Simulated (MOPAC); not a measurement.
**Excited-state calculation, with input and output: CH3Cl3Sn**

The run: excited-state calculation of CH3Cl3Sn, SMILES [CH3][Sn]([Cl])([Cl])[Cl]. Method and program: PM3, closed shell (MOPAC 23.2.5).

The geometry comes from this level: PBE0-D4/def2-TZVP.

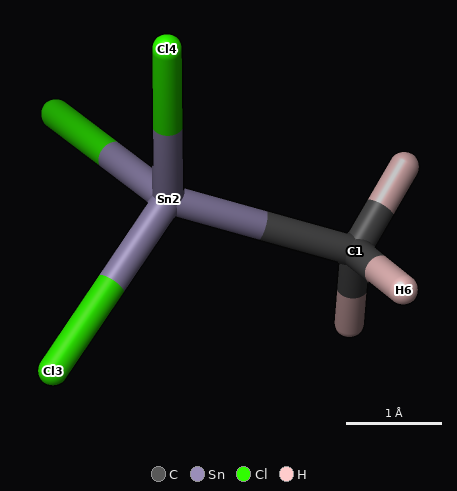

Fig. 1: The structure as given in the input (stick view, seen at a tilt; atoms are numbered from 1 in the order of the input). Sticks mark near contacts.

Input (run.mop)
```
PM3 CISD SINGLET 1SCF MECI C.I.=(10,5) AUX(PRECISION=6) THREADS=1
CH3Cl3Sn excited

C     -0.879670 +1    -0.268220 +1     0.850050 +1
Sn     0.604650 +1     0.184330 +1    -0.584230 +1
Cl     2.479290 +1    -1.141660 +1    -0.340330 +1
Cl    -0.153230 +1    -0.124450 +1    -2.743480 +1
Cl     1.315180 +1     2.376320 +1    -0.434800 +1
H     -1.176480 +1    -1.308130 +1     0.723210 +1
H     -0.460110 +1    -0.110730 +1     1.842400 +1
H     -1.729640 +1     0.392540 +1     0.687170 +1
```

Launch command:
```bash
mopac run.mop
```

Log
```
MOPAC v23.2.5
PM3 CALCULATION RESULTS

 *  PM3        - The PM3 Hamiltonian to be used
 *  CISD       - C.I. USES 1 AND 2 ELECTRON EXCITATIONS
 *  SINGLET    - SPIN STATE DEFINED AS A SINGLET
 *  C.I.=(N,M) - 5 DOUBLY FILLED LEVELS USED IN A C.I. INVOLVING 10 M.O.'S
 *  1SCF       - DO 1 SCF AND THEN STOP
 *  THREADS=1  - MULTI-THREADING NOT USED
 *  AUX        - OUTPUT AUXILIARY INFORMATION
 *  MECI       - M.E.C.I. WORKING TO BE PRINTED
PM3 CISD SINGLET 1SCF MECI C.I.=(10,5) AUX(PRECISION=6) THREADS=1
 CH3Cl3Sn excited

   ATOM   CHEMICAL          X               Y               Z
  NUMBER   SYMBOL      (ANGSTROMS)     (ANGSTROMS)     (ANGSTROMS)

     1       C         -0.87967000  *  -0.26822000  *   0.85005000  *
     2      Sn          0.60465000  *   0.18433000  *  -0.58423000  *
     3      Cl          2.47929000  *  -1.14166000  *  -0.34033000  *
     4      Cl         -0.15323000  *  -0.12445000  *  -2.74348000  *
     5      Cl          1.31518000  *   2.37632000  *  -0.43480000  *
     6       H         -1.17648000  *  -1.30813000  *   0.72321000  *
     7       H         -0.46011000  *  -0.11073000  *   1.84240000  *
     8       H         -1.72964000  *   0.39254000  *   0.68717000  *

          CARTESIAN COORDINATES

    NO.       ATOM           X           Y           Z

     1         C         -0.8797     -0.2682      0.8501
     2        Sn          0.6047      0.1843     -0.5842
     3        Cl          2.4793     -1.1417     -0.3403
     4        Cl         -0.1532     -0.1245     -2.7435
     5        Cl          1.3152      2.3763     -0.4348
     6         H         -1.1765     -1.3081      0.7232
     7         H         -0.4601     -0.1107      1.8424
     8         H         -1.7296      0.3925      0.6872

           Empirical Formula: C H3 Sn Cl3  =     8 atoms

      MOLECULAR POINT GROUP   :   C3v

 SINGLET STATE CALCULATION

      RHF CALCULATION, NO. OF DOUBLY OCCUPIED LEVELS = 16

          DEGENERATE ENERGY LEVELS DETECTED IN MECI
          SOME OF THESE LEVELS WOULD BE TREATED BY MECI,
          WHILE OTHERS WOULD NOT.  THIS WOULD RESULT IN
          NON-REPRODUCIBLE ELECTRONIC ENERGIES.

  EIGENVALUES OF ACTIVE SPACE
  -11.7718  -11.7137  -11.5438  -11.5438  -11.4161   -3.0565   -1.3050   -1.3049
   -0.7888    2.9049

  EIGENVALUES BELOW ACTIVE SPACE
  -15.5370  -15.5369  -13.4464  -13.1316  -13.1316  -11.7719

  EIGENVALUES ABOVE ACTIVE SPACE
    3.0154    3.0154

          JOB STOPPED. TO CONTINUE, SPECIFY "GEO-OK".

 *                                                                            *
 *     Error and normal termination messages reported in this calculation     *
 *                                                                            *
 * JOB STOPPED. TO CONTINUE, SPECIFY "GEO-OK".                                *
 * JOB ENDED NORMALLY                                                         *
 *                                                                            *

 TOTAL JOB TIME:             0.01 SECONDS

 == MOPAC DONE ==
```

What the run reported

| quantity | value |
| --- | --- |
| outcome | refused by the program |
| basis functions | 23 |
| hardware | 1 thread of Arm Neoverse N1, 98 GiB of memory available, shared host |

The program refused the input: “JOB STOPPED. TO CONTINUE, SPECIFY "GEO-OK".”
